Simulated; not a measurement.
## Electronic structure of C₃ClGeN₃ (SMILES N#[C][Ge]([Cl])([C]#N)[C]#N) in real space

The calculation's input:

```
crystal:
  periodic: [false, false, false]
  atoms:
    - {symbol: N, position_ang: [2.584335, 0.046250, 1.427273]}
    - {symbol: C, position_ang: [1.647901, 0.039383, 0.759359]}
    - {symbol: Ge, position_ang: [0.111991, 0.029814, -0.359050]}
    - {symbol: Cl, position_ang: [0.686060, 0.240666, -2.370764]}
    - {symbol: C, position_ang: [-1.027191, 1.464312, 0.145359]}
    - {symbol: N, position_ang: [-1.715985, 2.337013, 0.440352]}
    - {symbol: C, position_ang: [-0.816956, -1.609812, -0.116900]}
    - {symbol: N, position_ang: [-1.378055, -2.604725, 0.018671]}
basis:
  gaussian: {orbitals: def2-TZVPP}
hamiltonian: {xc: pbe0, dispersion: d4}
output: {orbitals: {seedname: orbitals}}
```

Command:

```sh
dft run in.yaml --threads 4 --pin off --events-out ev --progress --plain --max-ram 11315MiB
```

Geometry: PBE0-D4/def2-TZVP.

All numbers below come from RKS PBE0-D4/def2-TZVPP.

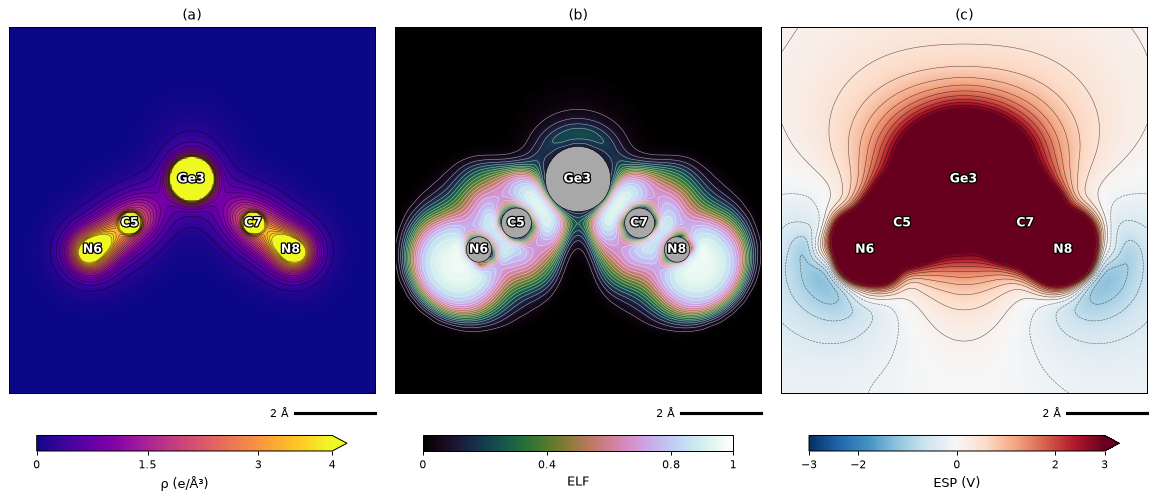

Figure 1. (a) electron density; (b) electron localisation function; (c) electrostatic potential on the plane of atoms C5, Ge3 and C7. Grey discs cover the atomic cores in the ELF map.

Question: What does the map show?

Answer: The section cuts through Ge, C and N sites. C–N (1.15 Å): the density is about 3.7 e/Å³ at the midpoint; the ELF peaks at about 0.85 between the atoms (a short, multiple covalent bond). C–Ge (1.90 Å): ρ is about 0.92 e/Å³ halfway; the ELF peaks at about 0.95 in the valence shell of C, 0.7 Å from its nucleus, and is about 0.65 at the midpoint. The ELF also peaks beside N6 and N8, away from the bonds: lone-pair regions. In this plane, outside the dense part of the molecule, the potential is most negative (−1.2 V) near N6 and N8.

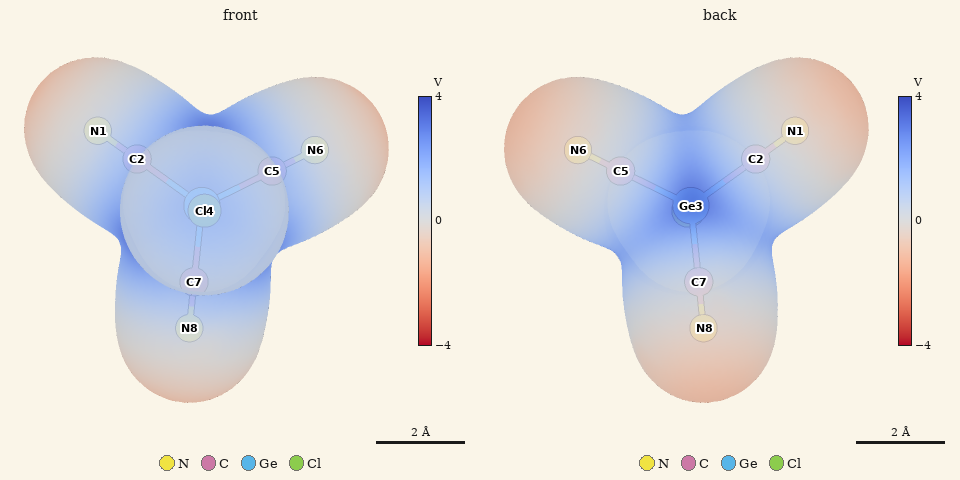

Figure 2. The electrostatic potential painted on the density surface at 0.002 e/bohr³, seen from the front and from behind; red is negative and blue positive.

Question: Which sites attract a positive test charge, and which a negative one?

Answer: A positive charge is drawn to the negative regions and a negative charge to the positive ones. The most negative region (about −1.1 V) lies over N1, N6 and N8, the most positive (about +3.0 V) over Ge3. Cl4 shows a σ-hole: about +1.2 V at the tip opposite its bond, against about +0.7 V on its flanks.

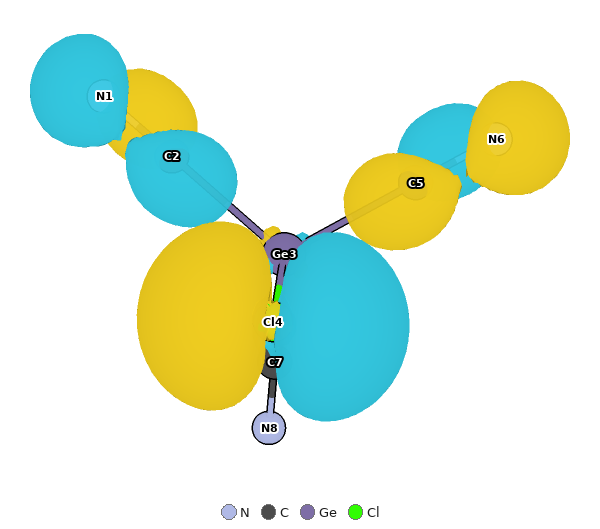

Figure 3. The HOMO at ±0.1 Å⁻³ᐟ² (yellow and cyan are the two phases), seen at a tilt.

Question: What is the character of this orbital?

Answer: It lies mainly on Cl4 (about 70 %); largely a lone pair of Cl4. It is one of a degenerate set, so its orientation is arbitrary. Its energy is −10.79 eV.

A run of the PBE0-D4/def2-TZVPP single point behind this (8 atoms in its input) took 5.5 s of wall time on 4 threads of Arm Neoverse V2. The host was shared, and the program was a development build.
